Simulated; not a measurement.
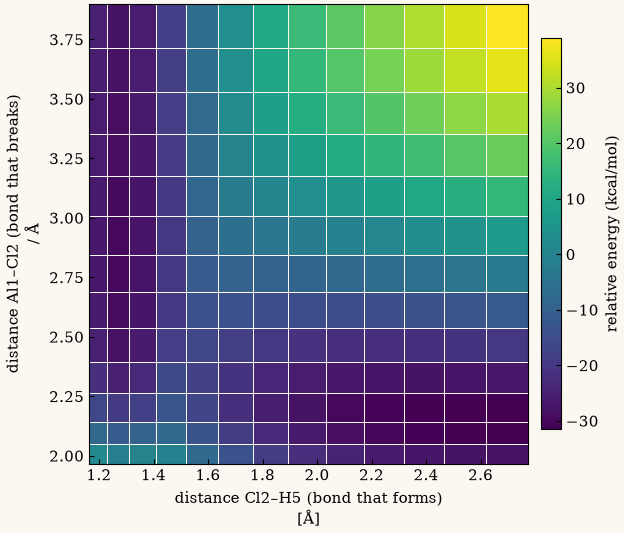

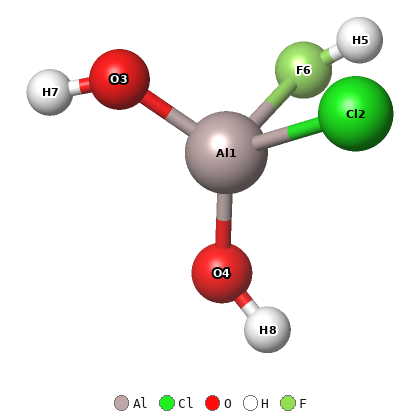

Energy landscape of the reacting system AlClFH3O2 (fragments AlClFH₃O₂ where the first distance is long, AlFH₂O₂ + ClH where the second is long). 
- The first coordinate is: distance Cl2–H5 (bond that forms); the second: distance Al1–Cl2 (bond that breaks).
- Relaxed at each point: all other coordinates.
- The grid has 13 × 13 points.
- Points are written as (first, second).
- Energies: kcal/mol, counted from a guessed transition structure relaxed with its forming and breaking bonds held.
- Energies and slopes of some neighbouring points disagree (a jump in structure or state, or too coarse a mesh). The reference is spin-restricted, so regions where a bond is pulled apart into radicals lie too high.
- Theory: RHF/def2-SVP.

The picture shows one coloured cell a grid point. The second picture is the structure at the lowest point.

Where are the lowest and the highest points?

The lowest grid point is at (2.542 Å, 2.199 Å), −31.5 kcal/mol from a guessed transition structure relaxed with its forming and breaking bonds held. Some other grid points that lie below all their computed neighbours, which need not make them true minima: (1.264 Å, 2.764 Å) (1.5 kcal/mol higher). The highest grid point, (2.697 Å, 3.807 Å), lies 70.4 kcal/mol above the lowest.

Grid values (kcal/mol):

```csv
"second ↓, first →",1.197,1.264,1.357,1.462,1.577,1.699,1.828,1.962,2.101,2.244,2.391,2.542,2.697
3.807,−25.1,−28.0,−25.9,−18.1,−6.7,3.6,10.7,16.3,21.3,26.0,30.5,34.9,38.9
3.621,−25.5,−28.4,−26.2,−18.5,−7.0,3.5,10.2,15.4,20.1,24.5,28.7,32.5,36.0
3.440,−25.9,−28.8,−26.6,−18.9,−7.4,2.0,7.7,12.1,16.1,19.9,23.5,26.8,29.9
3.263,−26.3,−29.2,−27.0,−19.3,−7.9,0.0,4.5,8.1,11.3,14.4,17.4,20.2,22.9
3.091,−26.6,−29.6,−27.4,−19.7,−8.6,−2.6,0.6,3.2,5.6,8.1,10.5,12.8,15.0
2.925,−26.9,−29.9,−27.8,−20.0,−9.8,−5.9,−4.0,−2.4,−0.8,1.0,2.8,4.7,6.5
2.764,−27.0,−30.0,−27.9,−20.2,−11.7,−9.9,−9.3,−8.7,−7.9,−6.7,−5.4,−4.1,−2.7
2.610,−26.5,−29.6,−27.6,−20.0,−14.1,−14.2,−14.9,−15.3,−15.1,−14.6,−13.8,−12.9,−11.8
2.463,−25.1,−28.2,−26.3,−18.8,−16.5,−18.3,−20.2,−21.4,−22.0,−22.0,−21.7,−21.1,−20.4
2.325,−22.0,−25.2,−23.4,−16.1,−17.9,−21.3,−24.1,−26.1,−27.3,−27.9,−28.0,−27.8,−27.4
2.199,−16.5,−19.7,−18.0,−13.2,−17.3,−21.8,−25.6,−28.2,−29.9,−30.9,−31.4,−31.5,−31.4
2.088,−7.9,−11.2,−9.6,−7.7,−13.5,−19.1,−23.5,−26.7,−28.9,−30.2,−31.0,−31.4,−31.5
2.007,1.7,−1.6,−0.1,−0.7,−7.7,−13.9,−18.9,−22.4,−24.9,−26.5,−27.5,−28.1,−28.3
```

The input of one point:

```yaml
crystal:
  periodic: [false, false, false]
  atoms:
    - { symbol: Al, position_ang: [0.188571, 0.201657, -0.169977] }
    - { symbol: Cl, position_ang: [2.056938, -0.93081, 0.079668] }
    - { symbol: O, position_ang: [-0.440063, 0.22946, -1.724777] }
    - { symbol: O, position_ang: [-0.148963, 1.426898, 0.927469] }
    - { symbol: H, position_ang: [-0.135578, -2.047629, 0.71791] }
    - { symbol: F, position_ang: [-0.76171, -1.417221, 0.603382] }
    - { symbol: H, position_ang: [-1.003702, 0.836267, -2.168629] }
    - { symbol: H, position_ang: [0.244509, 1.70138, 1.734955] }
basis:
  gaussian: { orbitals: def2-SVP }
hamiltonian:
  xc: hf
output:
  forces: true
relax:
  f_tol: 0.02
  max_steps: 50
  escape_saddle: false
  constraints: [{ distance: [1, 4] }, { distance: [0, 1] }]
scf:
  lower_state_search: "off"
```

Each point was launched as `dft run input.yaml --threads 1 --pin off --max-ram 2560MiB --backend cpu --events-out ev --progress --plain --runs-dir out`. The whole map (169 points run) took 38 min on 1 thread of Arm Neoverse V1 (shared host).
